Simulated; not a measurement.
**Run report: SnHO, geometry relaxation**

The run: geometry relaxation of SnHO, multiplicity 2. Method and program: wB97X-V/def2-SVP, UKS, core potentials def2-SVP.

Figures and captions count atoms from 1; the log counts them from 0 in places.

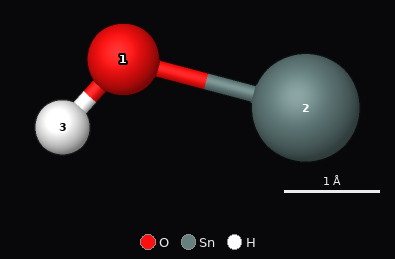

*The structure as given in the input (ball-and-stick view, seen on its broad side; atoms are numbered from 1 in the order of the input). Sticks mark near contacts.*

## Results in brief

- outcome: converged
- total energy: −289.999603 hartree
- basis functions: 45
- largest force: 0.004 eV/Å
- ⟨S²⟩: 0.753
- SCF solution under orbital rotations: stable
- dipole moment: 1.65 D
- hardware: 1 thread of Intel Xeon (Sapphire Rapids), 64 GiB of memory available, shared host
- wall time: 24 s
- peak memory: 0.2 GiB

## Input
```yaml
basis:
  gaussian:
    orbitals: def2-SVP
crystal:
  periodic: [false, false, false]
  atoms:
    - symbol: O
      position_ang: [-0.984300, 0.177800, -0.613800]
    - symbol: Sn
      position_ang: [-0.153700, -0.943900, 0.800900]
    - symbol: H
      position_ang: [-1.901200, -0.005600, -0.831400]
magnetization:
  spin_polarized: true
  initial_magnetization: 1
hamiltonian:
  xc: {name: wB97X-V}
relax: {}
```

Launch command:
```bash
dft run in.yaml --threads 1 --pin off --max-ram 3480MiB --events-out events.jsonl --progress --plain --runs-dir runs
```

## Log
```
The last accepted step is kept in runs//last_step.txt (removed where the run ends without a failure and the disk answers)
Functional definition: wB97X-V
  name "wB97X-V"
  parameter omega = 0.3/bohr
  parameter cx = 0.167
  parameter cx1 = 0.603
  parameter cx2 = 1.194
  parameter css0 = 0.556
  parameter css1 = -0.257
  parameter cos0 = 1.219
  parameter cos1 = -1.850
  parameter b = 6.0
  parameter c = 0.01
  exchange = spin_sum(e_x_unif_sr(omega)*poly(b97_u_x, 1 - cx, cx1, cx2)) + cx*exact_x_sr(omega) + exact_x_lr(omega)
  correlation = spin_sum(e_c_pw_same_spin*poly(b97_u_same, css0, css1))
      + integral(e_c_pw_opposite_spin*poly(b97_u_opposite, cos0, cos1)) + vv10(b, c)
571 factors; integrals over basis functions are off by at most 2.4e-4 eV
151 factors; integrals over basis functions are off by at most 1.6e-6 eV
mean field evaluation 1: about -7886.7827 eV, gradient 3.4e1 eV
mean field evaluation 2: about -7878.7847 eV, gradient 5.7e1 eV
mean field evaluation 4: about -7891.2751 eV, gradient 5.5e-1 eV
mean field evaluation 8: about -7891.2889 eV, gradient 2.8e-2 eV
mean field evaluation 16: about -7891.2889 eV, gradient 8.1e-5 eV
mean field -7891.28891642 eV, -289.9995187707 hartree, gradient 1.5e-5 eV, S^2 0.753148; 1 other end points of the search recorded, 0 dependent functions left out
the calculation of the forces begins
reference -7891.28891640 eV, -289.9995187701 hartree; 16, 15 occupied and 29, 30 virtual orbitals, 571 factors
relax step   1: F+E_penalty+E_count = -7891.28891642 eV  Δ(F+E_penalty+E_count) = +0.000e0 eV  max|allowed force component| = 2.957e-1 eV/Å  Δτ_max = 0.0000 Å  (56 SCF iters, accepted)
these checks for a lower state are left out or cut short: starts, cluster_reference, orbital_swaps, neighbouring_geometries, increment
571 factors; integrals over basis functions are off by at most 2.5e-4 eV
151 factors; integrals over basis functions are off by at most 1.6e-6 eV
mean field evaluation 32: about -7891.2907 eV, gradient 1.4e-4 eV
mean field -7891.29073097 eV, -289.9995854542 hartree, gradient 7.3e-6 eV, S^2 0.753144; 0 other end points of the search recorded, 0 dependent functions left out
the calculation of the forces begins
reference -7891.29073095 eV, -289.9995854534 hartree; 16, 15 occupied and 29, 30 virtual orbitals, 571 factors
relax step   2: F+E_penalty+E_count = -7891.29073097 eV  Δ(F+E_penalty+E_count) = -1.815e-3 eV  max|allowed force component| = 7.721e-2 eV/Å  Δτ_max = 0.0064 Å  (54 SCF iters, accepted)
these checks for a lower state are left out or cut short: starts, cluster_reference, orbital_swaps, neighbouring_geometries, increment
571 factors; integrals over basis functions are off by at most 2.5e-4 eV
151 factors; integrals over basis functions are off by at most 1.6e-6 eV
mean field -7891.29118758 eV, -289.9996022342 hartree, gradient 7.5e-6 eV, S^2 0.753144; 0 other end points of the search recorded, 0 dependent functions left out
the calculation of the forces begins
reference -7891.29118756 eV, -289.9996022334 hartree; 16, 15 occupied and 29, 30 virtual orbitals, 571 factors
relax step   3: F+E_penalty+E_count = -7891.29118758 eV  Δ(F+E_penalty+E_count) = -4.566e-4 eV  max|allowed force component| = 3.258e-2 eV/Å  Δτ_max = 0.0077 Å  (54 SCF iters, accepted)
these checks for a lower state are left out or cut short: starts, cluster_reference, orbital_swaps, neighbouring_geometries, increment
571 factors; integrals over basis functions are off by at most 2.5e-4 eV
151 factors; integrals over basis functions are off by at most 1.6e-6 eV
mean field -7891.29120883 eV, -289.9996030151 hartree, gradient 3.5e-6 eV, S^2 0.753145; 0 other end points of the search recorded, 0 dependent functions left out
the calculation of the forces begins
reference -7891.29120881 eV, -289.9996030144 hartree; 16, 15 occupied and 29, 30 virtual orbitals, 571 factors
relax step   4: F+E_penalty+E_count = -7891.29120883 eV  Δ(F+E_penalty+E_count) = -2.125e-5 eV  max|allowed force component| = 2.569e-3 eV/Å  Δτ_max = 0.0017 Å  (45 SCF iters, accepted)
571 factors; integrals over basis functions are off by at most 2.5e-4 eV
151 factors; integrals over basis functions are off by at most 1.6e-6 eV
mean field evaluation 64: about -7878.3679 eV, gradient 5.7e1 eV
```

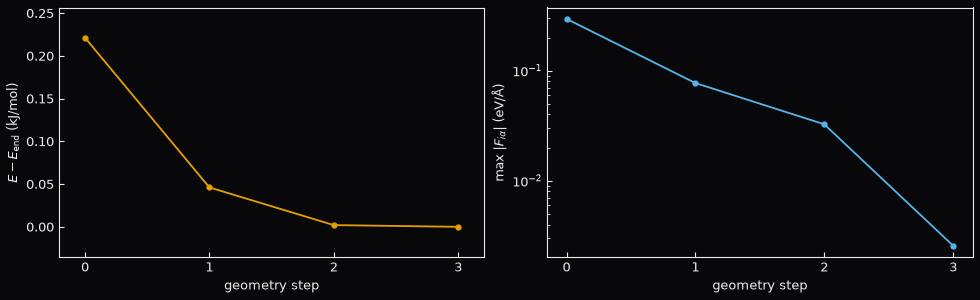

*Progress of the relaxation, step by step (the first geometry is step 0 here and step 1 in the log).*

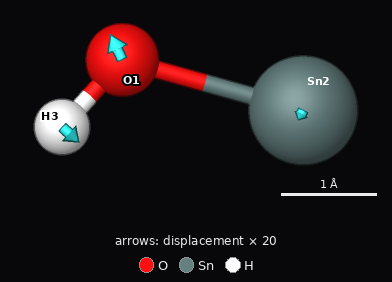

*The starting structure with the displacements as teal arrows, magnified 20 times (ball-and-stick view, seen on its broad side). The two geometries are laid on each other by the best rigid fit.*

After 3 geometry steps the energy has fallen by 0.22 kJ/mol. The largest force component goes from 0.3 to 0.0026 eV/Å. O1 moves most after the best rigid fit: 0.015 Å. By element the largest moves are O 0.015 Å, H 0.012 Å, Sn 0.006 Å. Distances before and after: O1–Sn2 1.987 → 1.996 Å, O1–H3 0.960 → 0.966 Å. Among the angles that change: Sn2–O1–H3 116.9° → 114.8°. (Atoms are counted from 1 in the order of the input.)

```
mean field -7891.29120883 eV, -289.9996030151 hartree, gradient 3.5e-6 eV, S^2 0.753145; 2 other end points of the search recorded, 0 dependent functions left out
the calculation of the forces begins
reference -7891.29120881 eV, -289.9996030144 hartree; 16, 15 occupied and 29, 30 virtual orbitals, 571 factors
Total energy: -7891.29120881 eV, -289.9996030144 hartree
Atom 0 at    -0.978494     0.189109    -0.622016 Å, force    -0.000631    -0.002155     0.001768 eV/Å
Atom 1 at    -0.159296    -0.946037     0.800534 Å, force    -0.001672     0.001963    -0.002569 eV/Å
Atom 2 at    -1.901411    -0.014772    -0.822818 Å, force     0.002303     0.000192     0.000800 eV/Å
Dipole moment:    -0.157212    -0.253297     0.172439 e Å
```

## Trajectory as extended XYZ (Å, eV, eV/Å), 4 frames, from step=1 to step=4
```
3
Properties=species:S:1:pos:R:3:forces:R:3 step=1 energy=-7891.28892
O    -0.9843    0.1778   -0.6138    0.2605   0.1770  -0.0562
Sn   -0.1537   -0.9439    0.8009    0.0352  -0.0844   0.0948
H    -1.9012   -0.0056   -0.8314   -0.2957  -0.0926  -0.0386
3
Properties=species:S:1:pos:R:3:forces:R:3 step=2 energy=-7891.29073
O    -0.9818    0.1826   -0.6173    0.0772   0.0576  -0.0215
Sn   -0.1542   -0.9458    0.8025   -0.0083  -0.0174   0.0129
H    -1.9032   -0.0085   -0.8295   -0.0689  -0.0401   0.0086
3
Properties=species:S:1:pos:R:3:forces:R:3 step=3 energy=-7891.29119
O    -0.9786    0.1882   -0.6212   -0.0309   0.0000  -0.0132
Sn   -0.1584   -0.9460    0.8009   -0.0017  -0.0027   0.0018
H    -1.9021   -0.0138   -0.8240    0.0326   0.0026   0.0114
3
Properties=species:S:1:pos:R:3:forces:R:3 step=4 energy=-7891.29121
O    -0.9785    0.1891   -0.6220   -0.0006  -0.0022   0.0018
Sn   -0.1593   -0.9460    0.8005   -0.0017   0.0020  -0.0026
H    -1.9014   -0.0148   -0.8228    0.0023   0.0002   0.0008
```

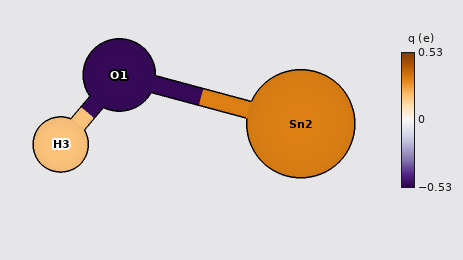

*Mulliken charges, as the colour of each atom (ball-and-stick view, seen on its broad side; atoms are numbered from 1 in the order of the input).*

By element: O −0.50, Sn +0.32 and H +0.18 e.
